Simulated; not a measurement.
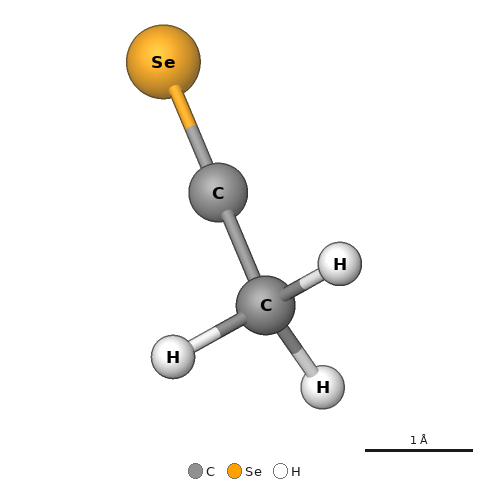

The picture shows a molecular structure as a ball-and-stick model.

Charge +1, singlet. The geometry was computed by an optimisation with PBE-D4/def2-SVP. No frequency run is at hand to confirm it as a minimum.

What is the molecular formula?

Answer. C₂H₃Se⁺, 6 atoms: 2 carbon, 3 hydrogen and 1 selenium.

Count the bonded pairs by element.

Answer. 3 C–H, 1 C–C, 1 C–Se. Sticks follow a distance rule.

Run time: the run behind this (6 atoms in its input) needed 7 s on 2 threads of Arm Neoverse V2. The host was shared, so the time is rough. The program was a development build.
